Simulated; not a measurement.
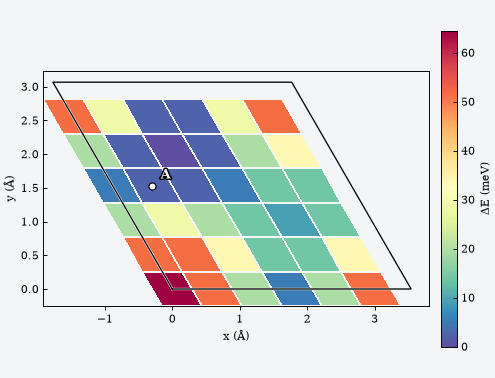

Br on a two-dimensional sheet of ZrS₂ of the 1H type (3 atoms of substrate and one adsorbate in a 1 × 1 cell). 
- Br is moved over the surface cell at a fixed height above a rigid substrate; the origin of the map has the adsorbate above S2; the height is held at 3.30 Å.
- Places are given modulo a cell vector. The map is drawn in real space over the plane of the surface.
- Grid: 6 × 6 points; 10 points were computed and 26 follow by symmetry.
- Energies are in meV, from the lowest grid point.
- The magnetic moment jumps between some neighbouring points. With one adsorbate in each 1 × 1 cell, its nearest image is 3.5 Å away, so neighbouring adsorbates interact. At a fixed height the lowest place need not be the adsorption site.
- Theory: DFT PBE+D3(BJ), scalar-relativistic, plane waves, PAW. Settings: cutoff 420 eV, k-mesh 9×9×1, gaussian smearing 0.05 eV, spin-polarised.

In the figure: one coloured cell a grid point, the outline of one cell of the plane, the point A.

### Which way does the force act at A, and how strong is it?

A, at (1/6, 3/6) of the cell vectors, is not a stationary point. The computed force is 0.026 eV/Å in the plane, pointing up in the picture (components 0.002 and 0.026 eV/Å).

PAW datasets: the set soft_1.

Cost: the run behind this (4 atoms in its input) needed 6.4 min of wall time on one thread of Arm Neoverse V2. Launch command: `dft run input.yaml --threads 1 --pin off --max-ram 3072MiB --backend cpu --events-out ev --progress --plain --runs-dir out`. The host was shared with other jobs. The program was a development build.
